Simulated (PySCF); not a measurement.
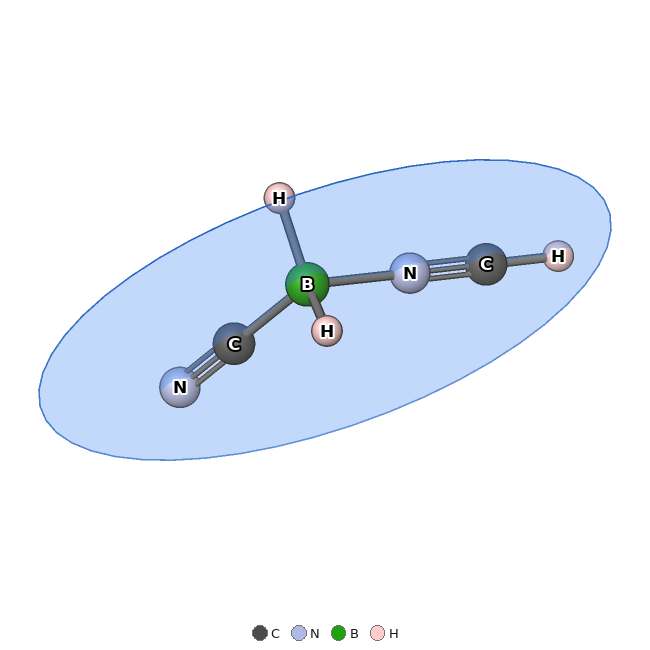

All proper rotation axes (lines) and mirror planes (discs) of the structure are drawn in. Depth is shown by fading: the farther an atom, the more it takes the colour of the background. Computed geometry: PBE0-D3(BJ)/def2-SVP optimisation. No frequency run is at hand to confirm it as a minimum.

Question: Name the symmetry elements and the point group.

Answer: It has 1 mirror plane. Point group Cs. The group has 2 operations. The geometry is achiral, and symmetry allows a dipole moment.

Timing: the PBE0-D3(BJ)/def2-SVP geometry optimisation behind this (8 atoms in its input) took 15 s of wall time on one thread of Arm Neoverse V2, with a peak memory of 0.35 GiB. The host was shared, so the time is rough.
